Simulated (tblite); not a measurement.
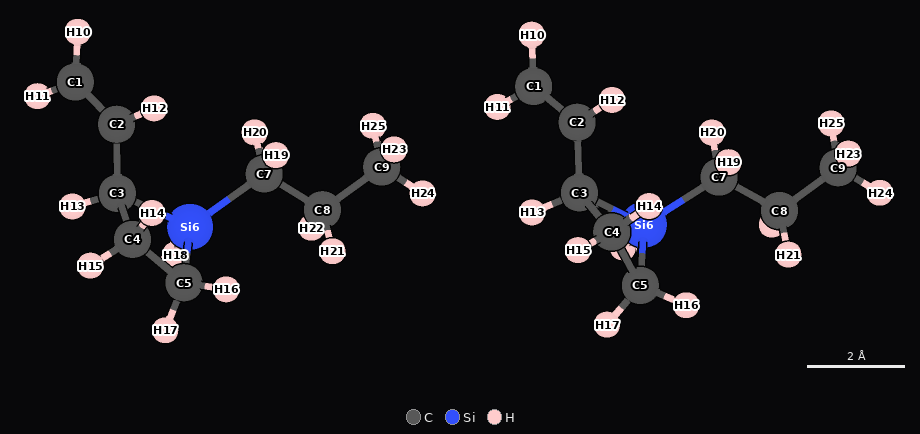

Two geometries of C8H16Si, drawn at one scale. One is the start of a relaxation, the other its converged end. Style: ball-and-stick. Shown at a tilt.

Level of theory: tblite, GFN2-xTB geometry optimisation, gas phase. 

Which of the two is the end point?

The left one is the relaxed one. H14 moves most after the best rigid fit: 0.82 Å. Largest moves by element: H 0.82 Å, C 0.43 Å, Si 0.17 Å. Among the contacts that change: Si6–C7 1.853 → 1.899 Å, C3–Si6 1.895 → 1.935 Å, C5–Si6 1.887 → 1.913 Å, C4–H14 1.107 → 1.089 Å. Among the angles between lasting bonds that change: C7–Si6–H18 116.7° → 111.0°, C5–Si6–C7 111.7° → 116.3°, C3–C4–H14 115.3° → 110.7°. Over 110 geometry steps the energy falls by 6.27 kcal/mol. Cost: 1.1 s on 1 thread of Arm Neoverse V1, on a shared host.
